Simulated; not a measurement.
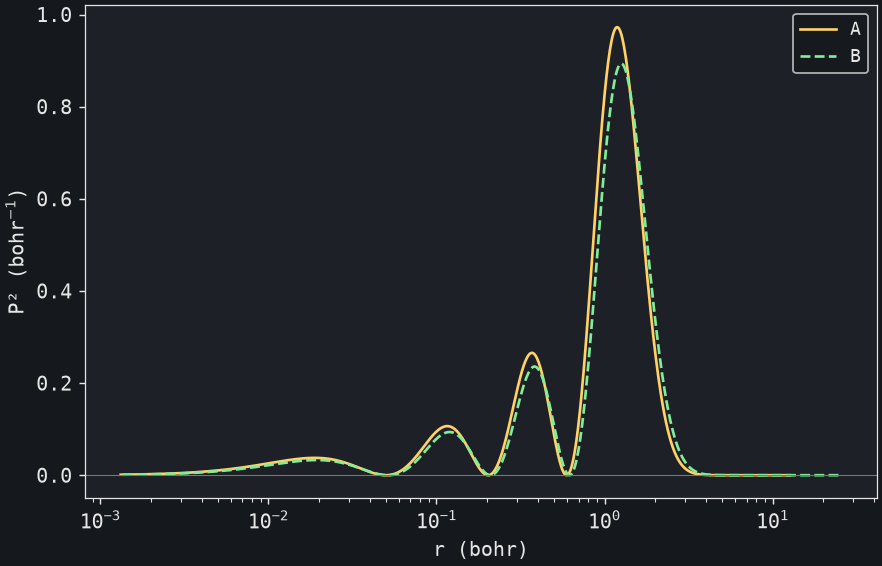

Two nuclei with the same 37 electrons, [Kr] 5s1 (high spin), were computed: Rb; Sr⁺. Level of theory: scalar-relativistic Kohn-Sham, exchange-only LDA, spin-polarised, spherical densities, finite nucleus. Computed with the in-house radial solver.

The plot shows P² of the 4s down orbital in both runs (large components where relativistic).

### Which curve belongs to which run?

A is Sr⁺ (⟨r⟩ = 1.35 bohr, eigenvalue −45.7 eV); B is Rb (⟨r⟩ = 1.45 bohr, eigenvalue −30.6 eV). The larger nuclear charge pulls the orbital in.

Timing: of two timed runs behind this, the shorter needed 5.3 s of wall time and the longer 7.7 s, on one thread (processor not recorded).
